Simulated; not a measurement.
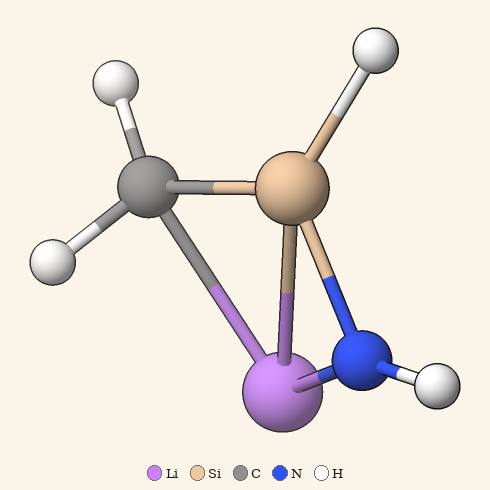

The geometry was computed by an optimisation with PBE-D4/def2-SVP. No frequency run is at hand to confirm it as a minimum. Method: RKS PBE-D4/def2-SVP.

What is the dispersion correction?

Answer. −14.3 kJ/mol.

Estimate the dipole moment.

Answer. 2.44 D.

Time and hardware: the run behind this (8 atoms in its input) took 18 s of wall time on 2 threads of Intel Xeon Platinum 8488C. The host was shared, so the time is rough. The program was a development build.
